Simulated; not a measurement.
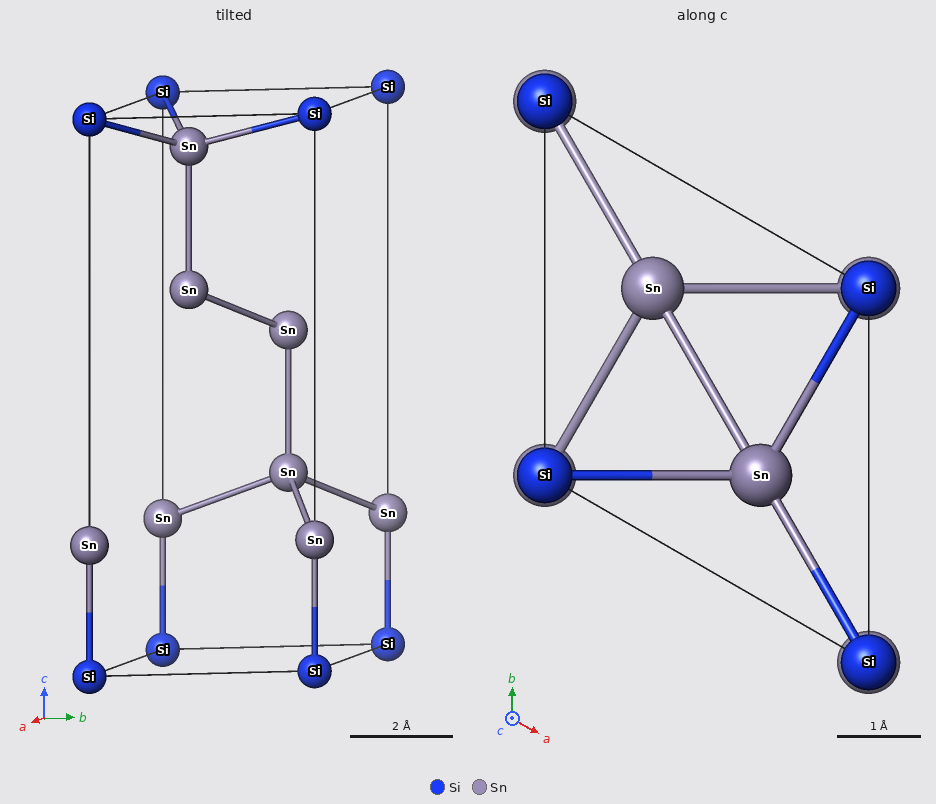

Structure drawing (ball-and-stick), viewed slightly off an axis and along the c axis. Lines trace the edges of the conventional unit cell.

SiSn5, space group P3m1 (No. 156), a = 4.520 Å, b = 4.520 Å, c = 11.054 Å, α = 90.00°, β = 90.00°, γ = 120.00°. Origin of the cell: a structure type filled with these elements by a generator (whether the compound takes this form wasn't checked). Earlier steps of the study, as a rule a relaxation of our own, may have changed the cell and positions, so they can lie some per cent off the listed ones. It was run through an electronic-structure code as a DFT input.

This one geometry was computed with an electronic-structure code (DFT, plane waves, PAW) at four levels of theory: PBE with spin-orbit coupling, PBE, HSE06 and r2SCAN. It was relaxed beforehand with r2SCAN.

**Which level gives the highest pressure at this volume, and what does that say about its equilibrium volume?**

Highest: PBE with spin-orbit coupling (1.6 GPa) and PBE (1.6 GPa), which points to the largest equilibrium volume. Lowest, with the smallest volume: HSE06 (-0.2 GPa) and r2SCAN (0.0 GPa). Levels within 0.5 GPa of each other can't be told apart.

**How does the band gap change with the level of theory?**

All levels give a metal.

**Collect the results in a table.**

| level | cutoff (eV) | k-mesh of the run's cell | gap (eV) | pressure (GPa) |
| --- | --- | --- | --- | --- |
| PBE with spin-orbit coupling | 420 | 6×6×2 | metal | 1.6 |
| PBE | 420 | 6×6×2 | metal | 1.6 |
| HSE06 | 420 | 6×6×2 | metal | -0.2 |
| r2SCAN | 500 | 6×6×2 | metal | 0.0 |

Gaps are taken on the k-mesh, the band path or extra points of each run.

Timing: 4 timed runs behind this (inputs of 6 atoms) took 9.7 s to 3.6 min of wall time each, on 4 threads of Arm Neoverse V1. Among them: r2SCAN single point, 9.7 s; PBE band structure, 12 s; HSE06 single point, 3.6 min. Launch command: `dft run input.yaml --threads 4 --pin off --max-ram 6451MiB --backend cpu --events-out ev --progress --plain --runs-dir out`. The times give a sense of scale, and aren't a controlled comparison. The hosts were shared, so the times are rough. The program was a development build.
